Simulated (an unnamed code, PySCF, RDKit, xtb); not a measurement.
# Solving B2O3, step by step, part 2 of 2

Only the formula B2O3 is given. Aim: find the structure of lowest free energy at 298.15 K, then its properties.

xtb, the unnamed code and PySCF; isolated molecules. The steps go on from the part before.

## Step 12: Density, orbitals and dipole (PBE0/def2-TZVPD)

input.yaml reads:

```yaml
crystal:
  periodic: [false, false, false]
  atoms:
    - {symbol: B, position_ang: [0.000000, 0.000000, -1.310161]}
    - {symbol: B, position_ang: [0.000000, 0.000000, 1.310161]}
    - {symbol: O, position_ang: [0.000000, 0.000000, -2.515838]}
    - {symbol: O, position_ang: [0.000000, 0.000000, 0.000000]}
    - {symbol: O, position_ang: [0.000000, 0.000000, 2.515838]}
basis:
  gaussian: {orbitals: def2-TZVPD}
hamiltonian: {xc: pbe0}
output: {forces: true, orbitals: {seedname: orbitals}}
```

Command:

```
dft run input.yaml --threads 1 --pin off --max-ram 2610MiB --events-out events.jsonl --progress --plain --runs-dir runs
```

Standard output, cut to the lines that bear on the results:

```text
Warning: RAYON_NUM_THREADS=1 ignored (pool sized by the plan → 1); use --threads N
Functional definition: PBE0
  name "PBE0"
[...]
882 factors; their error is unknown
[...]
mean field -7492.32911367 eV, -275.3380164442 hartree, gradient 1.5e-5 eV, S^2 0.000000; 0 other end points of the search recorded, 0 dependent functions left out
[...]
reference -7492.32916280 eV, -275.3380182496 hartree; 17, 17 occupied and 177, 177 virtual orbitals, 882 factors
Total energy: -7492.32916280 eV, -275.3380182496 hartree
Atom 0 at     0.000000     0.000000    -1.310161 Å, force    -0.000000     0.000000     0.154582 eV/Å
Atom 1 at     0.000000     0.000000     1.310161 Å, force    -0.000000    -0.000000    -0.154582 eV/Å
Atom 2 at     0.000000     0.000000    -2.515838 Å, force    -0.000000    -0.000000    -0.029995 eV/Å
Atom 3 at     0.000000     0.000000     0.000000 Å, force     0.000000     0.000000     0.000000 eV/Å
Atom 4 at     0.000000     0.000000     2.515838 Å, force    -0.000000     0.000000     0.029995 eV/Å
Dipole moment:    -0.000000     0.000000     0.000000 e Å
```

Wall time 7.8 s (1 thread of Arm Neoverse V1, shared host).

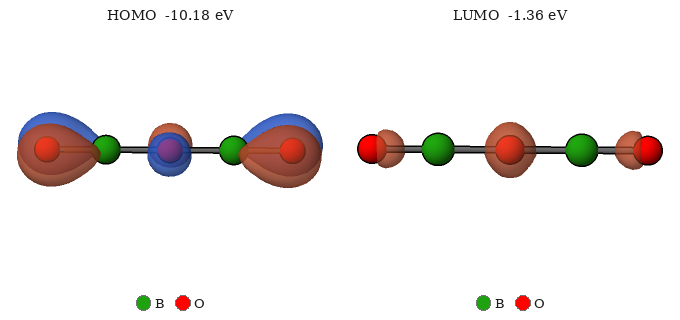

Frontier orbitals of this run, surfaces at ±0.2 Å^-3/2.

## Step 13: Frequencies after a tight-binding relaxation (GFN2-xTB)

start.xyz reads:

```xyz
5
c181a
B      0.000000     0.000000    -1.310161
B      0.000000     0.000000     1.310161
O      0.000000     0.000000    -2.515838
O      0.000000     0.000000     0.000000
O      0.000000     0.000000     2.515838
```

Command:

```
xtb start.xyz --gfn 2 --ohess tight
```

Standard output, cut to the lines that bear on the results:

```text
* xtb version 6.7.1
[...]
          :  # basis functions                  20          :
[...]
          :  # electrons                        24          :
[...]
          :  Hamiltonian                  GFN2-xTB          :
[...]
          :  net charge                          0          :
          :  unpaired electrons                  0          :
[...]
   *** convergence criteria satisfied after 11 iterations ***
[...]
   *** GEOMETRY OPTIMIZATION CONVERGED AFTER 5 ITERATIONS ***
[...]
   *** convergence criteria satisfied after 3 iterations ***
[...]
         ::                     SUMMARY                     ::
         :::::::::::::::::::::::::::::::::::::::::::::::::::::
         :: total energy             -14.861139724128 Eh    ::
         :: gradient norm              0.000033785454 Eh/a0 ::
         :: HOMO-LUMO gap              7.962479032576 eV    ::
         ::.................................................::
         :: SCC energy               -15.016827036013 Eh    ::
         :: -> isotropic ES            0.116508096275 Eh    ::
         :: -> anisotropic ES          0.003970695423 Eh    ::
         :: -> anisotropic XC         -0.004056914787 Eh    ::
         :: -> dispersion             -0.002058953131 Eh    ::
         :: repulsion energy           0.155687311884 Eh    ::
         :: add. restraining           0.000000000000 Eh    ::
         :: total charge              -0.000000000000 e     ::
         :::::::::::::::::::::::::::::::::::::::::::::::::::::
[...]
        12        2.0000           -0.4940576             -13.4440 (HOMO)
        13                         -0.2014418              -5.4815 (LUMO)
[...]
     #   Z          covCN         q      C6AA      α(0)
     1   5          1.581     0.495    31.909    11.904
     2   5          1.581     0.495    31.909    11.904
     3   8          0.789    -0.369    21.099     6.157
     4   8          1.577    -0.251    18.222     5.760
     5   8          0.789    -0.369    21.099     6.157
[...]
          | TOTAL ENERGY              -14.861139724128 Eh   |
          | TOTAL ENTHALPY            -14.836170092265 Eh   |
          | TOTAL FREE ENERGY         -14.868126590202 Eh   |
          | GRADIENT NORM               0.000033744339 Eh/α |
[...]
```

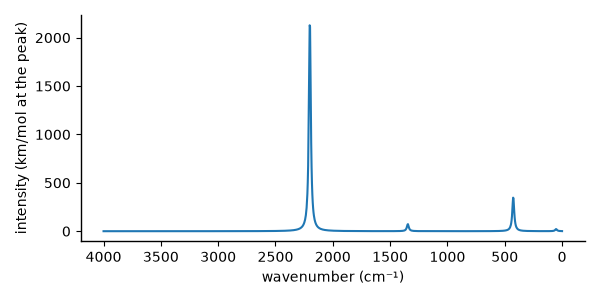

Harmonic infrared spectrum, unscaled, lines broadened by 10 cm⁻¹.

## Step 14: Electronic excitations (TD-B3LYP/def2-SVPD)

An in-house driver calls PySCF's response routines at TD-B3LYP/def2-SVPD; it has no typed input.

Standard output:

```text
coarse grid: 5432 points
cycle   1  E = -274.9688849059  dE =  9.421e-01  |g| = 1.255e+00  |ddm| = 4.269e+00
cycle   2  E = -273.2402825518  dE =  1.729e+00  |g| = 3.095e+00  |ddm| = 4.351e+00
cycle   3  E = -275.2530951205  dE = -2.013e+00  |g| = 4.413e-01  |ddm| = 3.305e+00
cycle   4  E = -275.2871946617  dE = -3.410e-02  |g| = 1.491e-01  |ddm| = 3.979e-01
cycle   5  E = -275.2909191552  dE = -3.724e-03  |g| = 1.813e-02  |ddm| = 1.461e-01
cycle   6  E = -275.2910000818  dE = -8.093e-05  |g| = 3.667e-03  |ddm| = 4.895e-02
cycle   7  E = -275.2910026101  dE = -2.528e-06  |g| = 5.983e-04  |ddm| = 5.641e-03
final grid: 56040 points
cycle   8  E = -275.3584204259  dE = -3.135e-05  |g| = 6.807e-03  |ddm| = 7.821e-02
cycle   9  E = -275.3583880350  dE =  3.239e-05  |g| = 1.473e-02  |ddm| = 1.734e-02
cycle  10  E = -275.3584289180  dE = -4.088e-05  |g| = 1.526e-03  |ddm| = 1.358e-02
cycle  11  E = -275.3584293425  dE = -4.244e-07  |g| = 1.912e-04  |ddm| = 1.117e-03
cycle  12  E = -275.3584293489  dE = -6.400e-09  |g| = 4.652e-05  |ddm| = 3.104e-04
cycle  13  E = -275.3584293493  dE = -4.750e-10  |g| = 4.078e-06  |ddm| = 1.136e-04
converged SCF energy = -275.3584293493

Static polarisability (au): isotropic 34.200, principal 25.035 25.035 52.531

Singlet excitations
state   eV       nm        f      main configurations
  1   7.2984    169.9   0.03547   H-1->L 0.97
  2   7.2984    169.9   0.03547   H->L 0.97
  3   8.0266    154.5   0.00000   H-3->L 0.95
  4   8.0266    154.5   0.00000   H-2->L 0.95
  5   8.1854    151.5   0.00000   H->L+1 0.26, H-1->L+2 0.26, H->L+2 0.21
  6   8.3224    149.0   0.00000   H-1->L+1 0.24, H->L+2 0.24, H-1->L+2 0.24
  7   8.3224    149.0   0.00000   H->L+1 0.24, H-1->L+2 0.24, H-1->L+1 0.24
  8   8.7463    141.8   0.00000   H-2->L+1 0.34, H-3->L+2 0.34

Triplet excitations (Tamm-Dancoff, eV): 7.0456 7.0456 7.2992
```

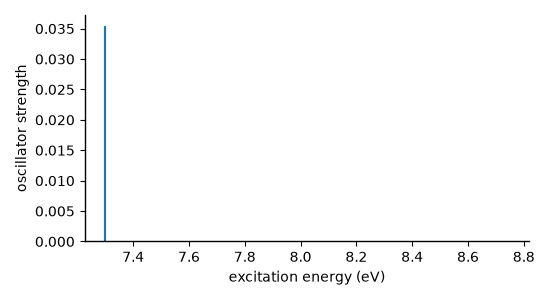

Vertical excitations as sticks.

The roots found:

```csv
excited state,energy (eV),strength
1,7.298,0.0355
2,7.298,0.0355
3,8.027,0.0000
4,8.027,0.0000
5,8.185,0.0000
6,8.322,0.0000
7,8.322,0.0000
8,8.746,0.0000
```

## Step 15: NMR shieldings (GIAO PBE0/pcSseg-1)

An in-house driver calls PySCF's response routines at GIAO PBE0/pcSseg-1; it has no typed input.

Standard output:

```text
coarse grid: 5432 points
cycle   1  E = -274.8662743366  dE =  9.343e-01  |g| = 1.193e+00  |ddm| = 2.198e+00
cycle   2  E = -273.6054569639  dE =  1.261e+00  |g| = 2.748e+00  |ddm| = 1.994e+00
cycle   3  E = -275.1231951620  dE = -1.518e+00  |g| = 3.610e-01  |ddm| = 1.550e+00
cycle   4  E = -275.1450325363  dE = -2.184e-02  |g| = 1.209e-01  |ddm| = 1.993e-01
cycle   5  E = -275.1472932080  dE = -2.261e-03  |g| = 1.598e-02  |ddm| = 4.582e-02
cycle   6  E = -275.1473508126  dE = -5.760e-05  |g| = 2.748e-03  |ddm| = 1.077e-02
cycle   7  E = -275.1473521512  dE = -1.339e-06  |g| = 4.482e-04  |ddm| = 1.478e-03
final grid: 56040 points
cycle   8  E = -275.2085461367  dE = -3.859e-06  |g| = 1.658e-02  |ddm| = 1.672e-02
cycle   9  E = -275.2084135040  dE =  1.326e-04  |g| = 3.168e-02  |ddm| = 2.121e-02
cycle  10  E = -275.2085915903  dE = -1.781e-04  |g| = 3.925e-03  |ddm| = 1.516e-02
cycle  11  E = -275.2085942763  dE = -2.686e-06  |g| = 8.318e-05  |ddm| = 1.618e-03
cycle  12  E = -275.2085942779  dE = -1.595e-09  |g| = 4.686e-05  |ddm| = 8.220e-05
cycle  13  E = -275.2085942783  dE = -4.533e-10  |g| = 5.799e-06  |ddm| = 3.399e-05
converged SCF energy = -275.2085942783

GIAO shielding tensors (ppm)
atom      isotropic    diamagn.    paramagn.     s11        s22        s33       span
  0 B       97.209     208.261    -111.052     33.341     33.341    224.945    191.604
  1 B       97.209     208.261    -111.052     33.341     33.341    224.945    191.604
  2 O      173.981     393.312    -219.331     54.631     54.631    412.681    358.051
  3 O      326.214     384.848     -58.634    278.416    278.419    421.808    143.391
  4 O      173.981     393.312    -219.331     54.630     54.631    412.681    358.052
```

Isotropic shieldings, averaged over atoms that the bond graph makes equivalent (absolute, not shifts):

```
 atoms  shielding (ppm)
B1, B2             97.2
O3, O5            174.0
    O4            326.2
```

## Step 16: The cation at the same geometry (PBE0/def2-TZVPD)

Edit input.yaml of step 12 so:

```diff
@@ -9,4 +9,9 @@
 basis:
-  gaussian: {orbitals: def2-TZVPD}
-hamiltonian: {xc: pbe0}
-output: {forces: true, orbitals: {seedname: orbitals}}
+  gaussian:
+    orbitals: def2-TZVPD
+total_charge: 1
+magnetization:
+  spin_polarized: true
+  initial_magnetization: 1
+hamiltonian:
+  xc: {name: PBE0}
```

Command:

```
dft run input.yaml --threads 1 --pin off --max-ram 2610MiB --events-out events.jsonl --progress --plain --runs-dir runs
```

Standard output:

```text
Warning: RAYON_NUM_THREADS=1 ignored (pool sized by the plan → 1); use --threads N
[... 2 set-up lines as earlier in the session ...]
  parameter a = 0.25
  parameter kappa = 0.804
  parameter beta = 0.06672455060314922
  exchange = (1 - a)*pbe_x(kappa = kappa, mu = beta*pi^2/3) + a*exact_x
  correlation = pbe_c(beta = beta)
882 factors; their error is unknown
mean field evaluation 1: about -7465.3766 eV, gradient 6.9e1 eV
mean field evaluation 2: about -7440.5766 eV, gradient 1.1e2 eV
mean field evaluation 4: about -7479.6094 eV, gradient 9.4e0 eV
mean field evaluation 8: about -7479.9110 eV, gradient 1.4e-1 eV
mean field evaluation 16: about -7479.9111 eV, gradient 3.9e-5 eV
mean field -7479.91109591 eV, -274.8816627090 hartree, gradient 2.8e-5 eV, S^2 0.779518; 1 other end points of the search recorded, 0 dependent functions left out
reference -7479.91114687 eV, -274.8816645816 hartree; 17, 16 occupied and 177, 178 virtual orbitals, 882 factors
Total energy: -7479.91114687 eV, -274.8816645816 hartree
```

Run time: 26 s. Hardware: 1 thread of Arm Neoverse V1, shared host; peak memory 0.55 GiB.

Difference from the parent: 12.42 eV.

## Step 17: The anion at the same geometry (PBE0/def2-TZVPD)

input.yaml reads:

```yaml
crystal:
  periodic: [false, false, false]
  atoms:
    - symbol: B
      position_ang: [0.000000, 0.000000, -1.310161]
    - symbol: B
      position_ang: [0.000000, 0.000000, 1.310161]
    - symbol: O
      position_ang: [0.000000, 0.000000, -2.515838]
    - symbol: O
      position_ang: [0.000000, 0.000000, 0.000000]
    - symbol: O
      position_ang: [0.000000, 0.000000, 2.515838]
basis:
  gaussian: {orbitals: def2-TZVPD}
total_charge: -1
magnetization: {spin_polarized: true, initial_magnetization: 1}
hamiltonian: {xc: pbe0}
scf: {lower_state_search: "off"}
```

Command:

```
dft run input.yaml --threads 1 --pin off --max-ram 2610MiB --events-out events.jsonl --progress --plain --runs-dir runs
```

Standard output, cut to the lines that bear on the results:

```text
Warning: RAYON_NUM_THREADS=1 ignored (pool sized by the plan → 1); use --threads N
[... 2 set-up lines as earlier in the session ...]
[...]
882 factors; their error is unknown
[...]
a density is far from that of the atoms, so the factors are made again for it
1296 factors; integrals over basis functions are off by at most 1.3e-3 eV
mean field -7492.44550520 eV, -275.3422937543 hartree, gradient 2.9e-6 eV, S^2 0.750841; 0 other end points of the search recorded, 0 dependent functions left out
reference -7492.44554147 eV, -275.3422950870 hartree; 18, 17 occupied and 176, 177 virtual orbitals, 1296 factors
Total energy: -7492.44554147 eV, -275.3422950870 hartree
Checks for a lower state left out: stability, starts, cluster_reference, orbital_swaps, neighbouring_geometries, increment
```

Wall time 12 s (1 thread of Arm Neoverse V1, shared host).

Parent less the species with the added electron: 0.12 eV.

## Step 18: The triplet at the same geometry (PBE0/def2-TZVPD)

input.yaml reads:

```yaml
crystal:
  periodic: [false, false, false]
  atoms:
    - {symbol: B, position_ang: [0.000000, 0.000000, -1.310161]}
    - {symbol: B, position_ang: [0.000000, 0.000000, 1.310161]}
    - {symbol: O, position_ang: [0.000000, 0.000000, -2.515838]}
    - {symbol: O, position_ang: [0.000000, 0.000000, 0.000000]}
    - {symbol: O, position_ang: [0.000000, 0.000000, 2.515838]}
basis:
  gaussian:
    orbitals: def2-TZVPD
magnetization:
  spin_polarized: true
  initial_magnetization: 2
hamiltonian:
  xc: {name: PBE0}
```

Command:

```
dft run input.yaml --threads 1 --pin off --max-ram 2610MiB --events-out events.jsonl --progress --plain --runs-dir runs
```

Standard output, cut to the lines that bear on the results:

```text
Warning: RAYON_NUM_THREADS=1 ignored (pool sized by the plan → 1); use --threads N
[... 7 set-up lines as earlier in the session ...]
882 factors; their error is unknown
mean field evaluation 1: about -7477.8144 eV, gradient 4.7e1 eV
mean field evaluation 2: about -7466.2365 eV, gradient 7.4e1 eV
mean field evaluation 4: about -7484.9770 eV, gradient 6.1e0 eV
mean field evaluation 8: about -7485.1043 eV, gradient 5.1e-2 eV
mean field evaluation 16: about -7485.1298 eV, gradient 4.6e-4 eV
mean field evaluation 32: about -7484.7308 eV, gradient 3.9e0 eV
mean field -7485.12984674 eV, -275.0734482644 hartree, gradient 3.2e-6 eV, S^2 2.018243; 3 other end points of the search recorded, 0 dependent functions left out
reference -7485.12989069 eV, -275.0734498795 hartree; 18, 16 occupied and 176, 178 virtual orbitals, 882 factors
Total energy: -7485.12989069 eV, -275.0734498795 hartree
```

Run time: 35 s. Hardware: 1 thread of Arm Neoverse V1, shared host; peak memory 0.56 GiB.

It lies 7.20 eV above the singlet.

## Step 19: Stability of the closed-shell solution (PBE0/def2-SVP)

mol.xyz reads:

```xyz
5
B2O3
B      0.000000     0.000000    -1.310161
B      0.000000     0.000000     1.310161
O      0.000000     0.000000    -2.515838
O      0.000000     0.000000     0.000000
O      0.000000     0.000000     2.515838
```

job.py reads:

```python
from pyscf import gto, dft

system = gto.Mole()
system.atom = 'mol.xyz'
system.max_memory = 1860
system.verbose = 3
system.basis = 'def2-svp'
system.build()

calc0 = dft.RKS(system, xc='pbe0')
calc0 = calc0.density_fit(auxbasis='def2-universal-jkfit')
calc0.max_cycle = 100
calc0.grids.level = 3
calc0.kernel()
if not calc0.converged:
    calc0 = calc0.newton().run(calc0.mo_coeff, calc0.mo_occ)

e_tot = calc0.e_tot
print('Final energy', e_tot)
mo_i, mo_e, stable_i, stable_e = calc0.stability(internal=True, external=True, return_status=True)
print('stable: internal', stable_i, 'external', stable_e)
```

Command:

```
OMP_NUM_THREADS=1 python job.py
```

Standard output:

```text
converged SCF energy = -275.021093412341
Final energy -275.0210934123407
<class 'pyscf.df.df_jk.DFRKS'> wavefunction is stable in the internal stability analysis
<class 'pyscf.df.df_jk.DFRKS'> wavefunction is stable in the real -> complex stability analysis
<class 'pyscf.df.df_jk.DFRKS'> wavefunction is stable in the RHF/RKS -> UHF/UKS stability analysis
stable: internal True external True
```

## Step 20: Results

The summary covers parts 1 to 2.

```
                                                       quantity                                                                   value
                                         lowest structure found                                                   O=BOB=O, singlet, D∞h
                                                  next finalist                             O=BOB=O, triplet, 93.0 kcal/mol higher in G
                      share at equilibrium, among the finalists                                                                 100.0 %
                                                         funnel  10 starts, 4 minima at GFN2-xTB, 7 screening runs, 3 relaxed, 3 ranked
harmonic wavenumbers, lowest and highest (PBE0-D3(BJ)/def2-SVP)                                                        21 and 2227 cm⁻¹
                            rotational constants, same geometry                                                            0.07035 cm⁻¹
                                dipole moment (PBE0/def2-TZVPD)                                                                  0.00 D
                                  HOMO energy (PBE0/def2-TZVPD)                                                               -10.18 eV
                                  LUMO energy (PBE0/def2-TZVPD)                                                                -1.36 eV
                                HOMO–LUMO gap (PBE0/def2-TZVPD)                                                                 8.81 eV
                         lowest excitation (TD-B3LYP/def2-SVPD)                                                     7.30 eV (f = 0.035)
            lowest triplet excitation, same level, Tamm-Dancoff                                                                 7.05 eV
                                     vertical ionisation energy                                                                12.42 eV
                                     vertical electron affinity                                                                 0.12 eV
                                  vertical triplet less singlet                                                                +7.20 eV
```

The search ends on `O=BOB=O`. Among the finalists first place is clear (93.0 kcal/mol); structures outside the list aren't covered. The search is not exhaustive (a finite list of starts, one conformer a finalist), so a lower isomer can't be ruled out. The lowest isomer need not be the one that is made and kept in a bottle, which depends on barriers.
